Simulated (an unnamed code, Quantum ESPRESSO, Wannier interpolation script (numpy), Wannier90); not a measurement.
# 2H CoCl2 monolayer: anomalous Hall and Nernst conductivities from Wannier functions, part 3 of 3

Wanted: a Wannier model of 2H CoCl2 monolayer with spin–orbit coupling, checked against the run, and its Hall response.

Quantum ESPRESSO and Wannier90; PBE, plane waves, spinors with spin–orbit coupling; Wannier interpolation.

So far. Step 4 (SCF on spinors): The run ends ferromagnetic, in the typed pattern.

## Step 11: Sums over the zone

Level of this step: Wannier interpolation of PBE plane-wave DFT on spinors with spin-orbit coupling, PseudoDojo norm-conserving fully relativistic potentials; rigid bands, intrinsic parts; majority spin along the axis (Wannier interpolation script (numpy)).

Now the model is summed over the zone. Several meshes show the convergence; the finer ones use the symmetry of the state to skip equivalent points.

A script takes Wannier90's subspace and gauge as they are, with no iterations of its own, and reads the exact spin matrices. Pairs of states closer than 0.02 eV are damped in the spin and orbital sums (the key broadening serves the optics alone). Meshes are rounded to multiples of the Wannier mesh, and the results are averaged over the point group, which imposes its zeros and equalities. The cell holds 15.9 Å along the normal, vacuum included. Logs give S/cm of that cell; tables and results give the sheet's conductance, and components with a current or field along the normal have no meaning. The axis is that of the majority spin, which the programs print as a positive magnetization.

berry.in

```
seed = w
model = wannier90
reduce_mesh = true
fermi_energy = -1.18030
temperature = 300
threads = 4
electrons = 23
moments = 0.000 -0.000 2.447  -0.000 0.000 0.217  0.000 -0.000 0.217
meshes = 55 55 1  120 120 1  180 180 1
outer_window = -17.82 20.1
frozen_window = -17.82 1.82
broadening = 0.2
plane = -0.5 -0.5 -0.0  1 0 0  0 1 0
plane_points = 61
node_window = 0.2
node_mesh = 14
```

Launch:

```sh
python berry.py berry.in
```

What it wrote:

```text
Wannier interpolation of Berry-phase quantities

 bands 94, functions 28, k-points 25 (5 5 1), neighbours 8
 states in the outer window: 76 to 93; frozen: 26 to 26
 subspace: Omega_I = 20.5819 A^2 [...]; least singular value of the projections 4.61e-01; [...]; share on the trial orbitals 0.9839
 total spread 27.9760 A^2
   n      centre (A)                     spread (A^2)
   1    0.0000    0.0000    7.9750     1.8204
   2    0.0000    0.0000    7.9750     1.9365
   3    0.0000    0.0000    7.9750     0.5271
   4    0.0000    0.0000    7.9750     0.5965
   5    0.0000   -0.0029    7.9750     0.4810
   6    0.0000   -0.0029    7.9750     0.5711
[...]
sums are averaged over 12 operations of the point group (6 with time reversal)
 Fermi level of the model for 23 electrons at 300 K: -1.1749 eV (+5 meV from the typed one)
 model ready after 1 s

 anomalous Hall conductivity at the Fermi level (S/cm)
   mesh            T = 0: yz          zx          xy    |  T: yz          zx          xy       seconds   points summed
   55   55    1          0.0         0.0       128.0  |         0.0         0.0       118.9       1.1      3025
  120  120    1          0.0         0.0       127.7  |         0.0         0.0       118.2       1.0      2725
  180  180    1          0.0         0.0       132.5  |         0.0         0.0       119.1       2.2      5875
 mesh 55 55 1: spin Hall z:xy x:yz y:zx      47.7      -1.5      -3.7; orbital       1.0     -59.0      20.5; Nernst   0.000   0.000   0.681
 mesh 120 120 1: spin Hall z:xy x:yz y:zx      47.4      -1.5      -3.7; orbital       0.5     -59.0      21.2; Nernst   0.000   0.000   0.694
 mesh 180 180 1: spin Hall z:xy x:yz y:zx      47.8      -1.5      -3.7; orbital       0.9     -59.0      20.5; Nernst   0.000   0.000   0.682
 largest part removed by the averaging on the shifted mesh 55 55 1 (noise of model and mesh): ahc 0, shc 0, ohc 1

 at the Fermi level, T = 300 K: states below 23.000, density of states 4.243 /eV a cell
 anomalous Nernst conductivity yz zx xy (A/(m K)):     0.000     0.000     0.682
 plasma energies xx yy zz (eV):    0.904    0.904    0.000
 spin moment of the model (muB):    0.000    0.000    2.997
 orbital moment about the atoms (muB):   0.0000   0.0000   0.3540
 spin Hall conductivity ((hbar/e) S/cm); rows current, columns field
   x         0.0        0.0        0.0
             0.0        0.0       -1.5
             0.0        3.7        0.0
   y         0.0        0.0        1.5
             0.0        0.0        0.0
            -3.7        0.0        0.0
   z         0.0       47.8        0.0
           -47.8        0.0        0.0
             0.0        0.0        0.0
 orbital (atom-centred) Hall conductivity ((hbar/e) S/cm); rows current, columns field
   x         0.0        0.0        0.0
             0.0        0.0      -59.0
             0.0      -20.5        0.0
   y         0.0        0.0       59.0
             0.0        0.0        0.0
            20.5        0.0        0.0
   z         0.0        0.9        0.0
            -0.9        0.0        0.0
             0.0        0.0        0.0
[...]
curvature map on 61 x 61 points: largest |Omega| x y z (A^2)        0.0        0.0       53.4

 touching points of neighbouring bands within 0.2 eV: 0 found (0 s; the search isn't exhaustive)
    k (fractional)              lower band  E-EF (eV)  Chern number

 done after 7 s
```

Elapsed: 7.7 s, on 4 threads of Arm Neoverse V2, shared host; peak memory 0.19 GiB; 21 s of CPU time.

The model follows the run's bands within 1.5 eV of the Fermi energy to 3.3 meV r.m.s. and 16 meV at worst, inside the 50 and 400 meV that were set as limits.

On the meshes from coarse to fine the Hall conductance at 300 K reads 0.489, 0.487 and 0.491 e²/h. The last step changes it by under 1 %, so at the Fermi energy the sum has settled for this model.

On the meshes from coarse to fine the spin Hall component z:xy at 300 K reads 0.196, 0.195 and 0.197 (hbar/e) e²/h. The last step changes it by under 1 %, so at the Fermi energy the sum has settled for this model.

T = 300 K, mesh [180, 180, 1]. Anomalous Hall conductivity, xy against shift of the Fermi energy, zero at the neutral filling:

| shift of the Fermi energy (eV) | anomalous Hall conductivity, xy (e²/h) |
| --- | --- |
| -1.4 | -1.24 |
| -1.2 | -0.196 |
| -1.0 | -0.114 |
| -0.8 | -0.333 |
| -0.6 | -0.600 |
| -0.4 | -0.099 |
| -0.2 | 0.146 |
| 0.0 | 0.490 |
| 0.2 | 0.008 |
| 0.4 | 0.001 |
| 0.6 | 0.665 |
| 0.8 | 0.257 |
| 1.0 | 0.205 |
| 1.2 | 0.0190 |
| 1.4 | 0 |

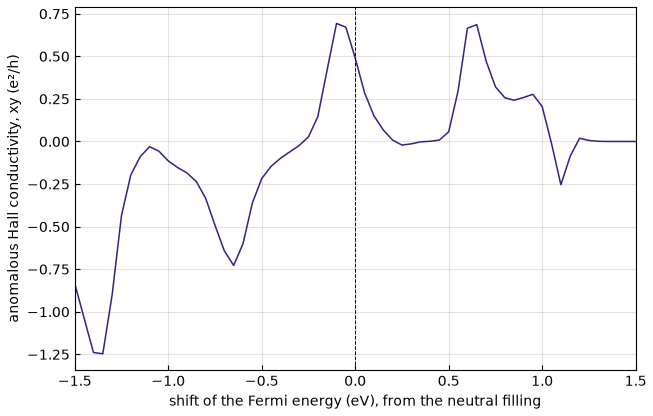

Anomalous Hall conductivity, xy against shift of the Fermi energy.

Bands and moments of 0 K. Anomalous Nernst conductivity, xy against T:

| T (K) | anomalous Nernst conductivity, xy (nA/K) |
| --- | --- |
| 50 | 0.324 |
| 100 | 0.502 |
| 150 | 0.687 |
| 200 | 0.86 |
| 300 | 1.09 |
| 400 | 1.14 |
| 500 | 1.09 |

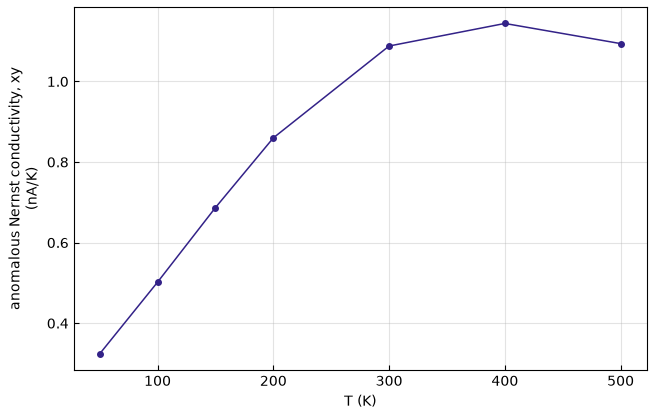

Anomalous Nernst conductivity, xy, plotted against T.

T = 300 K, mesh [180, 180, 1]. Table of spin Hall conductivity, z:xy by shift of the Fermi energy, zero at the neutral filling:

| shift of the Fermi energy (eV) | spin Hall conductivity, z:xy ((hbar/e) e²/h) |
| --- | --- |
| -1.4 | 0.610 |
| -1.2 | 0.151 |
| -1.0 | -0.048 |
| -0.8 | -0.163 |
| -0.6 | -0.289 |
| -0.4 | -0.049 |
| -0.2 | 0.066 |
| 0.0 | 0.197 |
| 0.2 | -0.014 |
| 0.4 | -0.002 |
| 0.6 | 0.315 |
| 0.8 | 0.124 |
| 1.0 | 0.091 |
| 1.2 | 0.00500 |
| 1.4 | -0.002 |

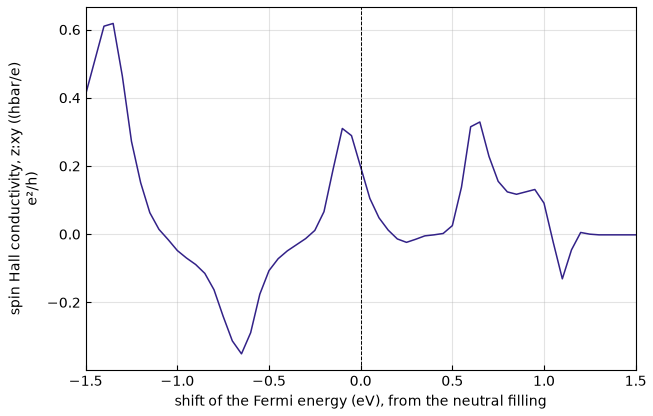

Spin Hall conductivity, z:xy against shift of the Fermi energy.

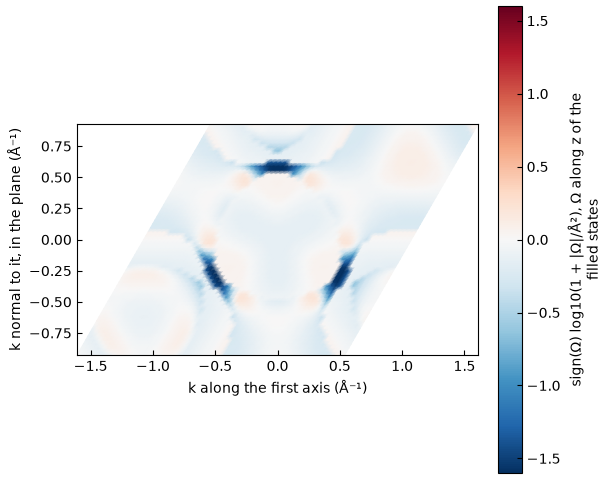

Sign(Ω) log10(1 + |Ω|/Å²), Ω along z of the filled states over k along [1.0, 0.0, 0.0] and k along [0.0, 1.0, 0.0].

## Step 12: A check by hand

The log gives 119.1 S/cm for a cell 15.95 Å high. A sheet's conductance is that value times the height: 119.1 S/cm × 15.95×10⁻⁸ cm = 1.900×10⁻⁵ S. One quantum is e²/h = 3.874×10⁻⁵ S, so the sheet carries 0.491 e²/h, whatever the vacuum.

## Step 13: Results

```
state                                                     : ferromagnetic
anomalous Hall conductivity at 300 K, σ_xy                : 0.491 e²/h
anomalous Nernst conductivity at 300 K, α_xy              : 1.09 nA/K
spin Hall conductivity z:xy (spin:current,field) at 300 K : 0.197 (hbar/e) e²/h
Wannier functions                                         : 28, miss along the path 3.3 meV r.m.s. near the Fermi energy
```

What this shows: At 300 K the intrinsic Hall conductivity of the sheet is 0.491 e²/h. The spin Hall conductivity z:xy is 0.197 (hbar/e) e²/h. Within ±1.0 eV this spin Hall component is largest in size, about -0.35, with the Fermi energy shifted by -0.65 eV, and it changes sign in that range; away from zero shift the mesh wasn't checked. A shift of the Fermi energy by ±0.1 eV moves the largest component between 0.151 and 0.693 e²/h, so doping, disorder or another functional can change it much. The curvature on the map reaches about 53 Å². In the results only the spin Hall component with the spin along the moments is given; where spin–orbit splittings are small, it also hangs on the damping of close pairs (0.02 eV here). Only the intrinsic part is computed; wherever there are carriers, scattering adds side-jump and skew parts of either sign. The typed magnetic state was kept; it was not shown to be the lowest, and a real sample may order otherwise. Without a Hubbard U, semilocal functionals describe the d shells of such compounds poorly.

[Logs and program files are shortened in this print: banners, set-up blocks, solver, clock and traceback lines can be left out without a mark of their own.]

[Logs are printed without paths, hosts, clocks, repeated set-up lines and the standing remarks that a program may print on its own settings, such as how far it seeks lower states.]

[Hosts, paths, dates, database ids (printed as entryN), source tags and the programs' standing remarks are cut or masked in the printed files.]

[Where a cell is said to come from a database of computed structures, the database is the Materials Project.]

[Lattice constants of own cells that a recipe calls measured were typed without a cited source.]

[This study's Quantum ESPRESSO runs used version 7.5.]
